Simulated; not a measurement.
**Molecular dynamics, with input and output: CH₈O₆ (part 1 of 2)**

System: CH₈O₆ (disordered cell, 15 atoms in the cell).
Method: DFT PBE-D3(BJ), scalar-relativistic, plane waves, PAW, no spin polarisation.

It belongs to a series of runs on one base structure; here: dynamics from the start.

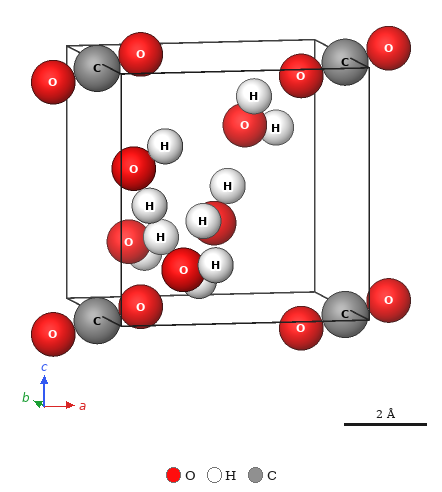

Figure 1. The input geometry (spheres-only view of the cell of the calculation, seen slightly off an axis).

Input
```yaml
accuracy: low
crystal:
  lattice:
    - [6.229962, 0.0, 0.0]
    - [0.0, 6.229962, 0.0]
    - [0.0, 0.0, 6.229962]
  atoms:
    - { symbol: O, position: [0.52756077, 0.69511137, 0.3184895] }
    - { symbol: H, position: [0.45464321, 0.55973381, 0.34370246] }
    - { symbol: H, position: [0.59165677, 0.73747736, 0.45950595] }
    - { symbol: O, position: [0.06605087, 1.07166961, 0.61537417] }
    - { symbol: H, position: [0.18135538, 1.01979735, 0.7067124] }
    - { symbol: H, position: [0.12711575, 1.05901777, 0.46814468] }
    - { symbol: O, position: [0.68710507, 0.85558706, 0.68519881] }
    - { symbol: H, position: [0.70348305, 0.76281886, 0.80926851] }
    - { symbol: H, position: [0.82845388, 0.9273314, 0.66394918] }
    - { symbol: O, position: [0.25374073, 0.01133879, 0.21614406] }
    - { symbol: H, position: [0.34098699, 0.12587844, 0.15743639] }
    - { symbol: H, position: [0.35656401, -0.10880865, 0.24542192] }
    - { symbol: C, position: [-0.00351672, 0.42555452, 0.97481608] }
    - { symbol: O, position: [-0.18450632, 0.40721038, 0.9269577] }
    - { symbol: O, position: [0.17733347, 0.44840454, 1.0233593] }
basis:
  ecutwfc: 420.0
kpoints:
  mp_grid: { grid: [1, 1, 1] }
hamiltonian:
  xc: pbe
  dispersion: d3bj
scf:
  occupations: { method: fermi_dirac, width: 0.05 }
  lower_state_search: "off"
md:
  timestep: 0.5
  n_steps: 300
  ensemble: nvt_langevin
  temperature: 1000.0
  initial_velocities: maxwell_boltzmann
  seed: 246030
  friction: 0.02
```

Launched with:
```bash
dft run input.yaml --threads 1 --pin off --max-ram 3072MiB --backend cpu --events-out ev --progress --plain --runs-dir out
```

Output
```
Warning: md: disabling space-group detection — thermal motion breaks the input geometry's symmetry, so no spatial operation reduces the k-mesh or symmetrises the density; time reversal is kept, so that k and −k are solved as one point where they differ and the mesh holds both, and exact exchange and, on two spinor components, a DFT+U term hold to it where the run has them: on two components no moment then forms, and a state that bears one, which a typed moment (crystal.atoms[].spin; refused beside efield: under a hybrid functional) reaches, can lie lower, under hf by electronvolts; crystal.symmetry.detect: false (a key that needs symmetry detection or time reversal refuses this as the deck is read) with time_reversal: false beside it drops time reversal too
Engine: dft, x86_64-unknown-linux-gnu
Pseudopotentials: kind: paw
Pseudopotential: O, paw, valence charge 6, recommended cutoff 420 eV (normal), O.paw
Pseudopotential: H, paw, valence charge 1, recommended cutoff 420 eV (normal), H.paw
Pseudopotential: C, paw, valence charge 4, recommended cutoff 420 eV (normal), C.paw
Functional definition: PBE
  parameter kappa = 0.804
  parameter beta = 0.06672455060314922
  exchange = pbe_x(kappa = kappa, mu = beta*pi^2/3)
  correlation = pbe_c(beta = beta)
Crystal: 15 atoms, lattice volume = 241.800 Å³
Basis set: ecut = 420 eV, 4729 PW (Γ), exchange–correlation on 90×90×90 points (8 copies of the dense FFT grid, shifted against one another)
Bands: 39, of which v1, the nominal top of the filled ones, is band 24 counted from 1 (23 counted from 0)
Symmetry: 1 space group operations
k-points: 1
Non-local potential: O, projectors of the file, l = 0: 2, l = 1: 2, l = 2: 1
Non-local potential: H, projectors of the file, l = 0: 2, l = 1: 1
Non-local potential: C, projectors of the file, l = 0: 2, l = 1: 2, l = 2: 1
PAW form: soft (Blöchl's): semilocal exchange-correlation on the pseudo side does not see the compensation charge
PAW one-centre angular grid: O, 110 points (default); XC on 64 Gauss nodes
PAW one-centre angular grid: H, 110 points (default); XC on 64 Gauss nodes
PAW one-centre angular grid: C, 110 points (default); XC on 64 Gauss nodes
Initial density: superposition of atomic densities (neutral atoms: chi_scale 0, normalization atom), corrected by the library's trained network
Initial wavefunctions: pseudopotential atomic-orbital guess
Functional: x = pbe(κ = 0.804, μ = 0.2195149727645171), c = pbe(β = 0.06672455060314922)
SCF iter   1: F=—  HF=-3783.554634 eV  |F-HF|=—  |Δ(HF+E_count)|=         —  Δρ=4.15e-3  dr2=6.28e-2  ethr=1.77e-3  ⟨swp⟩=7.0  Hψ=193  notcnv=0  defer=6
preconditioner: auto → Resta (q_TF=auto, 2.084 Å⁻¹)  ε∞=2.0  [insulator: Δε(μ)=4.931 eV  Ē_g=16.666 eV  σ=0.050 eV  W_gap=1.00  n_scr=32 (ndim 8)  ℏωp=16.5 eV  f_vac=0.429  D(μ)=0.00/eV (n_scr^D=0)  ε∞_Penn≈2.0  vacuum switching on, ρ_ref=2.0e-2 e/Å³]
SCF iter   2: F=—  HF=-3783.531373 eV  |F-HF|=—  |Δ(HF+E_count)|=   2.33e-2  Δρ=2.22e-3  dr2=8.85e-3  ethr=1.31e-4  ⟨swp⟩=2.0  Hψ=74  notcnv=0  defer=6
SCF iter   3: F=—  HF=-3783.528535 eV  |F-HF|=—  |Δ(HF+E_count)|=   2.84e-3  Δρ=1.12e-3  dr2=2.76e-3  ethr=1.84e-5  ⟨swp⟩=2.0  Hψ=66  notcnv=0  defer=6
SCF iter   4: F=—  HF=-3783.527724 eV  |F-HF|=—  |Δ(HF+E_count)|=   8.11e-4  Δρ=5.87e-4  dr2=7.57e-4  ethr=5.76e-6  ⟨swp⟩=2.0  Hψ=66  notcnv=0  defer=6
SCF iter   5: F=—  HF=-3783.527580 eV  |F-HF|=—  |Δ(HF+E_count)|=   1.44e-4  Δρ=2.29e-4  dr2=1.11e-4  ethr=1.58e-6  ⟨swp⟩=2.0  Hψ=52  notcnv=0  defer=6
SCF iter   6: F=—  HF=-3783.527565 eV  |F-HF|=—  |Δ(HF+E_count)|=   1.49e-5  Δρ=5.79e-5  dr2=4.81e-6  ethr=2.31e-7  ⟨swp⟩=2.0  Hψ=46  notcnv=0  defer=6
SCF iter   7: F=—  HF=-3783.527583 eV  |F-HF|=—  |Δ(HF+E_count)|=   1.86e-5  Δρ=2.27e-5  dr2=4.56e-7  ethr=1.00e-8  ⟨swp⟩=2.0  Hψ=50  notcnv=0  defer=6
SCF iter   8: F=—  HF=-3783.527584 eV  |F-HF|=—  |Δ(HF+E_count)|=   2.97e-7  Δρ=4.45e-6  dr2=2.39e-8  ethr=9.50e-10  ⟨swp⟩=2.0  Hψ=57  notcnv=0  defer=6
SCF iter   9: F=-3783.527584 eV  HF=-3783.527584 eV  |F-HF|=1.40e-9  |Δ(HF+E_count)|=  9.00e-11  Δρ=1.55e-6  dr2=2.94e-9  ethr=3.13e-11  ⟨swp⟩=5.0  Hψ=119  notcnv=0
SCF 1 converged in 9 iterations: F = -3783.527584 eV  dr2 = 2.94e-9
  greatest PAW one-centre occupation: 0.884 electrons in one spin orbital (limit 2), on the O atom at site 13 (counted from 0), in its partial waves of l = 0
md step     0: t =     0.00 fs  T =   933.3 K  F+E_penalty+E_count = -3783.52758375 eV  E_kin = 1.809640 eV  (9 SCF iters)
Initial density: handed on by an earlier stage of this run
Initial wavefunctions: those handed on with the density
iter 1 solved again at ethr=4.39e-5 eV; its pass at ethr=3.10e-3 eV (dr2=2.10e-2 eV) is discarded
SCF iter   1: F=—  HF=-3783.481586 eV  |F-HF|=—  |Δ(HF+E_count)|=         —  Δρ=4.34e-3  dr2=2.23e-2  ethr=4.39e-5  ⟨swp⟩=4.0  Hψ=195  notcnv=0
preconditioner: auto → Resta (q_TF=auto, 2.084 Å⁻¹)  ε∞=2.0  [insulator: Δε(μ)=4.648 eV  Ē_g=15.918 eV  σ=0.050 eV  W_gap=1.00  n_scr=32 (ndim 8)  ℏωp=16.2 eV  f_vac=0.431  D(μ)=0.00/eV (n_scr^D=0)  ε∞_Penn≈2.0]
SCF iter   2: F=—  HF=-3783.477643 eV  |F-HF|=—  |Δ(HF+E_count)|=   3.94e-3  Δρ=1.87e-3  dr2=3.34e-3  ethr=4.39e-5  ⟨swp⟩=2.0  Hψ=74  notcnv=0
SCF iter   3: F=—  HF=-3783.477346 eV  |F-HF|=—  |Δ(HF+E_count)|=   2.97e-4  Δρ=8.68e-4  dr2=6.82e-4  ethr=6.96e-6  ⟨swp⟩=2.0  Hψ=58  notcnv=0
SCF iter   4: F=—  HF=-3783.477405 eV  |F-HF|=—  |Δ(HF+E_count)|=   5.97e-5  Δρ=1.60e-4  dr2=5.91e-5  ethr=1.42e-6  ⟨swp⟩=3.0  Hψ=64  notcnv=0
SCF iter   5: F=—  HF=-3783.477421 eV  |F-HF|=—  |Δ(HF+E_count)|=   1.56e-5  Δρ=1.14e-4  dr2=3.01e-5  ethr=1.23e-7  ⟨swp⟩=2.0  Hψ=58  notcnv=0
SCF iter   6: F=—  HF=-3783.477415 eV  |F-HF|=—  |Δ(HF+E_count)|=   6.38e-6  Δρ=3.46e-5  dr2=2.84e-6  ethr=6.27e-8  ⟨swp⟩=3.0  Hψ=64  notcnv=0
SCF iter   7: F=—  HF=-3783.477414 eV  |F-HF|=—  |Δ(HF+E_count)|=   2.47e-7  Δρ=9.73e-6  dr2=2.93e-7  ethr=5.92e-9  ⟨swp⟩=2.0  Hψ=60  notcnv=0
SCF iter   8: F=—  HF=-3783.477414 eV  |F-HF|=—  |Δ(HF+E_count)|=   1.43e-8  Δρ=2.55e-6  dr2=1.80e-8  ethr=6.11e-10  ⟨swp⟩=2.0  Hψ=57  notcnv=0
SCF iter   9: F=-3783.477414 eV  HF=-3783.477414 eV  |F-HF|=4.41e-9  |Δ(HF+E_count)|=   3.12e-9  Δρ=1.59e-6  dr2=5.11e-9  ethr=3.13e-11  ⟨swp⟩=5.0  Hψ=115  notcnv=0
SCF 2 converged in 9 iterations: F = -3783.477414 eV  dr2 = 5.11e-9
md step     1: t =     0.50 fs  T =   943.1 K  F+E_penalty+E_count = -3783.47741427 eV  E_kin = 1.828630 eV  (9 SCF iters)
[... from here on the SCF iterations and repeated set-up lines of each step are left out, up to the last step ...]
md step     2: t =     1.00 fs  T =   920.7 K  F+E_penalty+E_count = -3783.36563071 eV  E_kin = 1.785049 eV  (8 SCF iters)
md step     3: t =     1.50 fs  T =   887.4 K  F+E_penalty+E_count = -3783.23547743 eV  E_kin = 1.720584 eV  (8 SCF iters)
md step     4: t =     2.00 fs  T =   802.8 K  F+E_penalty+E_count = -3783.11889283 eV  E_kin = 1.556499 eV  (8 SCF iters)
md step     5: t =     2.50 fs  T =   800.7 K  F+E_penalty+E_count = -3783.03944046 eV  E_kin = 1.552451 eV  (7 SCF iters)
md step     6: t =     3.00 fs  T =   763.7 K  F+E_penalty+E_count = -3783.00310348 eV  E_kin = 1.480641 eV  (6 SCF iters)
md step     7: t =     3.50 fs  T =   821.3 K  F+E_penalty+E_count = -3783.00680663 eV  E_kin = 1.592396 eV  (7 SCF iters)
md step     8: t =     4.00 fs  T =   905.8 K  F+E_penalty+E_count = -3783.02680683 eV  E_kin = 1.756319 eV  (7 SCF iters)
md step     9: t =     4.50 fs  T =   896.2 K  F+E_penalty+E_count = -3783.04405414 eV  E_kin = 1.737703 eV  (6 SCF iters)
md step    10: t =     5.00 fs  T =   875.3 K  F+E_penalty+E_count = -3783.05315378 eV  E_kin = 1.697129 eV  (8 SCF iters)
md step    11: t =     5.50 fs  T =   846.0 K  F+E_penalty+E_count = -3783.04520190 eV  E_kin = 1.640378 eV  (7 SCF iters)
md step    12: t =     6.00 fs  T =   840.2 K  F+E_penalty+E_count = -3783.01676800 eV  E_kin = 1.629043 eV  (7 SCF iters)
md step    13: t =     6.50 fs  T =   901.3 K  F+E_penalty+E_count = -3782.96218377 eV  E_kin = 1.747580 eV  (7 SCF iters)
md step    14: t =     7.00 fs  T =   918.7 K  F+E_penalty+E_count = -3782.90226384 eV  E_kin = 1.781208 eV  (7 SCF iters)
md step    15: t =     7.50 fs  T =   876.6 K  F+E_penalty+E_count = -3782.87440472 eV  E_kin = 1.699701 eV  (7 SCF iters)
md step    16: t =     8.00 fs  T =   857.1 K  F+E_penalty+E_count = -3782.88250348 eV  E_kin = 1.661874 eV  (7 SCF iters)
md step    17: t =     8.50 fs  T =   853.1 K  F+E_penalty+E_count = -3782.89218003 eV  E_kin = 1.654015 eV  (7 SCF iters)
md step    18: t =     9.00 fs  T =   917.2 K  F+E_penalty+E_count = -3782.85592580 eV  E_kin = 1.778309 eV  (7 SCF iters)
md step    19: t =     9.50 fs  T =   933.2 K  F+E_penalty+E_count = -3782.78471056 eV  E_kin = 1.809476 eV  (7 SCF iters)
md step    20: t =    10.00 fs  T =   935.9 K  F+E_penalty+E_count = -3782.72119211 eV  E_kin = 1.814676 eV  (8 SCF iters)
md step    21: t =    10.50 fs  T =   919.7 K  F+E_penalty+E_count = -3782.68019195 eV  E_kin = 1.783279 eV  (7 SCF iters)
md step    22: t =    11.00 fs  T =   928.0 K  F+E_penalty+E_count = -3782.65618896 eV  E_kin = 1.799227 eV  (7 SCF iters)
md step    23: t =    11.50 fs  T =   870.3 K  F+E_penalty+E_count = -3782.63632667 eV  E_kin = 1.687344 eV  (7 SCF iters)
md step    24: t =    12.00 fs  T =   855.2 K  F+E_penalty+E_count = -3782.61659991 eV  E_kin = 1.658079 eV  (7 SCF iters)
md step    25: t =    12.50 fs  T =   809.6 K  F+E_penalty+E_count = -3782.60434317 eV  E_kin = 1.569789 eV  (7 SCF iters)
md step    26: t =    13.00 fs  T =   803.5 K  F+E_penalty+E_count = -3782.61546308 eV  E_kin = 1.557943 eV  (7 SCF iters)
md step    27: t =    13.50 fs  T =   780.0 K  F+E_penalty+E_count = -3782.63026846 eV  E_kin = 1.512270 eV  (7 SCF iters)
md step    28: t =    14.00 fs  T =   763.2 K  F+E_penalty+E_count = -3782.62866532 eV  E_kin = 1.479733 eV  (7 SCF iters)
md step    29: t =    14.50 fs  T =   726.2 K  F+E_penalty+E_count = -3782.61411098 eV  E_kin = 1.408123 eV  (7 SCF iters)
md step    30: t =    15.00 fs  T =   703.5 K  F+E_penalty+E_count = -3782.58227534 eV  E_kin = 1.364003 eV  (9 SCF iters)
md step    31: t =    15.50 fs  T =   675.7 K  F+E_penalty+E_count = -3782.54971171 eV  E_kin = 1.310112 eV  (7 SCF iters)
md step    32: t =    16.00 fs  T =   667.3 K  F+E_penalty+E_count = -3782.51968167 eV  E_kin = 1.293878 eV  (7 SCF iters)
md step    33: t =    16.50 fs  T =   705.2 K  F+E_penalty+E_count = -3782.51061078 eV  E_kin = 1.367314 eV  (7 SCF iters)
md step    34: t =    17.00 fs  T =   683.2 K  F+E_penalty+E_count = -3782.54375865 eV  E_kin = 1.324667 eV  (7 SCF iters)
md step    35: t =    17.50 fs  T =   716.5 K  F+E_penalty+E_count = -3782.59269762 eV  E_kin = 1.389206 eV  (7 SCF iters)
md step    36: t =    18.00 fs  T =   736.9 K  F+E_penalty+E_count = -3782.58844353 eV  E_kin = 1.428774 eV  (7 SCF iters)
md step    37: t =    18.50 fs  T =   705.7 K  F+E_penalty+E_count = -3782.52323178 eV  E_kin = 1.368321 eV  (7 SCF iters)
md step    38: t =    19.00 fs  T =   677.4 K  F+E_penalty+E_count = -3782.44198650 eV  E_kin = 1.313354 eV  (6 SCF iters)
md step    39: t =    19.50 fs  T =   669.9 K  F+E_penalty+E_count = -3782.40543583 eV  E_kin = 1.298916 eV  (7 SCF iters)
md step    40: t =    20.00 fs  T =   664.8 K  F+E_penalty+E_count = -3782.42249570 eV  E_kin = 1.288910 eV  (8 SCF iters)
md step    41: t =    20.50 fs  T =   684.8 K  F+E_penalty+E_count = -3782.45801707 eV  E_kin = 1.327713 eV  (7 SCF iters)
md step    42: t =    21.00 fs  T =   771.8 K  F+E_penalty+E_count = -3782.48790171 eV  E_kin = 1.496353 eV  (7 SCF iters)
md step    43: t =    21.50 fs  T =   802.0 K  F+E_penalty+E_count = -3782.49724219 eV  E_kin = 1.554970 eV  (7 SCF iters)
md step    44: t =    22.00 fs  T =   755.7 K  F+E_penalty+E_count = -3782.47985246 eV  E_kin = 1.465219 eV  (7 SCF iters)
md step    45: t =    22.50 fs  T =   733.7 K  F+E_penalty+E_count = -3782.44543239 eV  E_kin = 1.422484 eV  (7 SCF iters)
md step    46: t =    23.00 fs  T =   682.3 K  F+E_penalty+E_count = -3782.40359457 eV  E_kin = 1.322895 eV  (7 SCF iters)
md step    47: t =    23.50 fs  T =   653.4 K  F+E_penalty+E_count = -3782.37467952 eV  E_kin = 1.266938 eV  (6 SCF iters)
md step    48: t =    24.00 fs  T =   624.2 K  F+E_penalty+E_count = -3782.36563599 eV  E_kin = 1.210288 eV  (7 SCF iters)
md step    49: t =    24.50 fs  T =   644.7 K  F+E_penalty+E_count = -3782.38100558 eV  E_kin = 1.250018 eV  (7 SCF iters)
md step    50: t =    25.00 fs  T =   714.2 K  F+E_penalty+E_count = -3782.42260380 eV  E_kin = 1.384846 eV  (8 SCF iters)
md step    51: t =    25.50 fs  T =   723.6 K  F+E_penalty+E_count = -3782.46715712 eV  E_kin = 1.402916 eV  (7 SCF iters)
md step    52: t =    26.00 fs  T =   731.3 K  F+E_penalty+E_count = -3782.49661975 eV  E_kin = 1.417855 eV  (7 SCF iters)
md step    53: t =    26.50 fs  T =   725.5 K  F+E_penalty+E_count = -3782.49477438 eV  E_kin = 1.406746 eV  (7 SCF iters)
md step    54: t =    27.00 fs  T =   720.3 K  F+E_penalty+E_count = -3782.46553214 eV  E_kin = 1.396624 eV  (7 SCF iters)
md step    55: t =    27.50 fs  T =   681.4 K  F+E_penalty+E_count = -3782.41551852 eV  E_kin = 1.321238 eV  (7 SCF iters)
md step    56: t =    28.00 fs  T =   667.2 K  F+E_penalty+E_count = -3782.36511045 eV  E_kin = 1.293613 eV  (7 SCF iters)
md step    57: t =    28.50 fs  T =   696.7 K  F+E_penalty+E_count = -3782.32712705 eV  E_kin = 1.350767 eV  (7 SCF iters)
md step    58: t =    29.00 fs  T =   662.9 K  F+E_penalty+E_count = -3782.30055272 eV  E_kin = 1.285360 eV  (7 SCF iters)
md step    59: t =    29.50 fs  T =   684.6 K  F+E_penalty+E_count = -3782.28159130 eV  E_kin = 1.327377 eV  (7 SCF iters)
md step    60: t =    30.00 fs  T =   700.0 K  F+E_penalty+E_count = -3782.25776482 eV  E_kin = 1.357308 eV  (8 SCF iters)
md step    61: t =    30.50 fs  T =   635.5 K  F+E_penalty+E_count = -3782.20932139 eV  E_kin = 1.232204 eV  (7 SCF iters)
md step    62: t =    31.00 fs  T =   596.4 K  F+E_penalty+E_count = -3782.14922260 eV  E_kin = 1.156397 eV  (7 SCF iters)
md step    63: t =    31.50 fs  T =   518.9 K  F+E_penalty+E_count = -3782.09781442 eV  E_kin = 1.006092 eV  (7 SCF iters)
md step    64: t =    32.00 fs  T =   543.4 K  F+E_penalty+E_count = -3782.07239135 eV  E_kin = 1.053680 eV  (7 SCF iters)
md step    65: t =    32.50 fs  T =   554.6 K  F+E_penalty+E_count = -3782.08998564 eV  E_kin = 1.075249 eV  (6 SCF iters)
md step    66: t =    33.00 fs  T =   597.7 K  F+E_penalty+E_count = -3782.15749167 eV  E_kin = 1.158837 eV  (6 SCF iters)
md step    67: t =    33.50 fs  T =   658.6 K  F+E_penalty+E_count = -3782.25324771 eV  E_kin = 1.277000 eV  (7 SCF iters)
md step    68: t =    34.00 fs  T =   735.5 K  F+E_penalty+E_count = -3782.33648413 eV  E_kin = 1.426039 eV  (7 SCF iters)
md step    69: t =    34.50 fs  T =   762.6 K  F+E_penalty+E_count = -3782.39130826 eV  E_kin = 1.478604 eV  (7 SCF iters)
md step    70: t =    35.00 fs  T =   737.2 K  F+E_penalty+E_count = -3782.42526111 eV  E_kin = 1.429290 eV  (8 SCF iters)
md step    71: t =    35.50 fs  T =   756.9 K  F+E_penalty+E_count = -3782.44771463 eV  E_kin = 1.467544 eV  (7 SCF iters)
md step    72: t =    36.00 fs  T =   774.0 K  F+E_penalty+E_count = -3782.43766853 eV  E_kin = 1.500770 eV  (6 SCF iters)
md step    73: t =    36.50 fs  T =   774.4 K  F+E_penalty+E_count = -3782.38271531 eV  E_kin = 1.501477 eV  (6 SCF iters)
md step    74: t =    37.00 fs  T =   769.7 K  F+E_penalty+E_count = -3782.31423303 eV  E_kin = 1.492277 eV  (7 SCF iters)
md step    75: t =    37.50 fs  T =   781.4 K  F+E_penalty+E_count = -3782.26143805 eV  E_kin = 1.515031 eV  (7 SCF iters)
SCF 300 converged in 7 iterations: F = -3781.988542 eV  dr2 = 8.08e-9
md step   299: t =   149.50 fs  T =  1114.3 K  F+E_penalty+E_count = -3781.98854219 eV  E_kin = 2.160606 eV  (7 SCF iters, 3 dispersion substeps)
iter 1 solved again at ethr=6.42e-5 eV; its pass at ethr=3.10e-3 eV (dr2=3.08e-2 eV) is discarded
SCF iter   1: F=—  HF=-3781.932717 eV  |F-HF|=—  |Δ(HF+E_count)|=         —  Δρ=5.06e-3  dr2=3.20e-2  ethr=6.42e-5  ⟨swp⟩=3.0  Hψ=204  notcnv=0
preconditioner: auto → Resta (q_TF=auto, 2.084 Å⁻¹)  ε∞=2.1  [insulator: Δε(μ)=3.733 eV  Ē_g=15.717 eV  σ=0.050 eV  W_gap=1.00  n_scr=32 (ndim 8)  ℏωp=16.2 eV  f_vac=0.411  D(μ)=0.00/eV (n_scr^D=0)  ε∞_Penn≈2.1]
SCF iter   2: F=—  HF=-3781.926184 eV  |F-HF|=—  |Δ(HF+E_count)|=   6.53e-3  Δρ=2.08e-3  dr2=3.60e-3  ethr=6.42e-5  ⟨swp⟩=2.0  Hψ=76  notcnv=0
SCF iter   3: F=—  HF=-3781.925901 eV  |F-HF|=—  |Δ(HF+E_count)|=   2.83e-4  Δρ=9.48e-4  dr2=6.83e-4  ethr=7.49e-6  ⟨swp⟩=2.0  Hψ=64  notcnv=0
SCF iter   4: F=—  HF=-3781.926033 eV  |F-HF|=—  |Δ(HF+E_count)|=   1.32e-4  Δρ=4.11e-4  dr2=2.18e-4  ethr=1.42e-6  ⟨swp⟩=2.0  Hψ=45  notcnv=0
SCF iter   5: F=—  HF=-3781.926026 eV  |F-HF|=—  |Δ(HF+E_count)|=   7.01e-6  Δρ=9.82e-5  dr2=1.52e-5  ethr=4.55e-7  ⟨swp⟩=2.0  Hψ=46  notcnv=0
SCF iter   6: F=—  HF=-3781.926027 eV  |F-HF|=—  |Δ(HF+E_count)|=   8.01e-7  Δρ=3.50e-5  dr2=3.05e-6  ethr=3.17e-8  ⟨swp⟩=2.0  Hψ=48  notcnv=0
SCF iter   7: F=—  HF=-3781.926027 eV  |F-HF|=—  |Δ(HF+E_count)|=   3.42e-7  Δρ=1.10e-5  dr2=3.03e-7  ethr=6.34e-9  ⟨swp⟩=2.0  Hψ=51  notcnv=0
SCF iter   8: F=—  HF=-3781.926027 eV  |F-HF|=—  |Δ(HF+E_count)|=   9.62e-8  Δρ=5.07e-6  dr2=4.88e-8  ethr=6.31e-10  ⟨swp⟩=2.0  Hψ=51  notcnv=0
SCF iter   9: F=-3781.926027 eV  HF=-3781.926027 eV  |F-HF|=5.71e-10  |Δ(HF+E_count)|=   4.73e-9  Δρ=1.28e-6  dr2=2.86e-9  ethr=3.13e-11  ⟨swp⟩=5.0  Hψ=129  notcnv=0
SCF 301 converged in 9 iterations: F = -3781.926027 eV  dr2 = 2.86e-9
md step   300: t =   150.00 fs  T =  1120.4 K  F+E_penalty+E_count = -3781.92602700 eV  E_kin = 2.172398 eV  (9 SCF iters, 3 dispersion substeps)
```

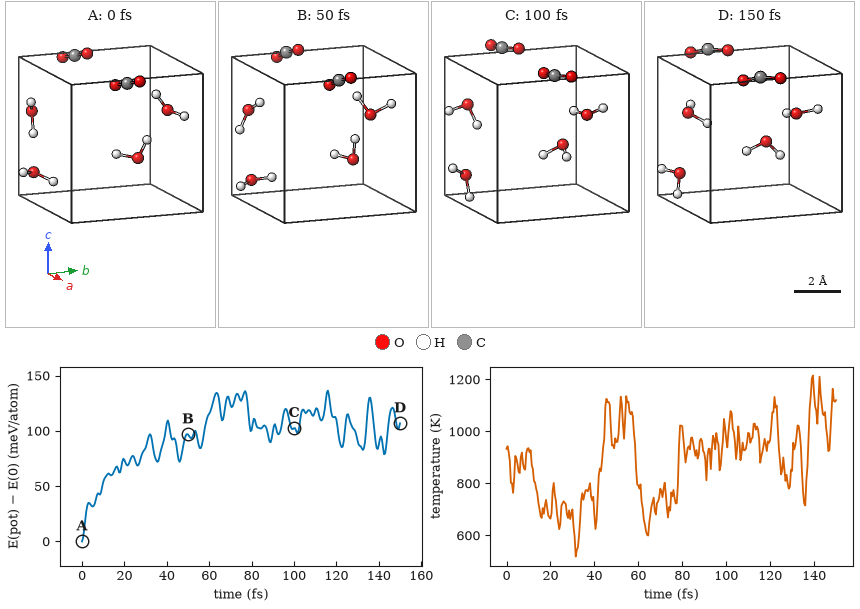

Figure 2. Frames of the molecular dynamics (ball-and-stick, simulation cell, seen slightly off an axis) above the curves, on which the letters mark them. The trajectory kept here has 301 frames over 150 fs. The temperature starts at 933 K, ranges from 519 to 1215 K and averages 958 K over the second half. The potential energy ends 106.8 meV/atom above its first value. With the common drift removed, the root-mean-square displacement is 1.04 Å, and H5 has moved furthest (2.09 Å).

Time and hardware: the PBE-D3(BJ) dynamics run behind this (15 atoms in its input) needed 4.5 min (wall time) on one thread of Intel Xeon at 2.6 GHz (Ice Lake), with a peak memory of 0.4 GiB. The host was shared, and the program was a development build.
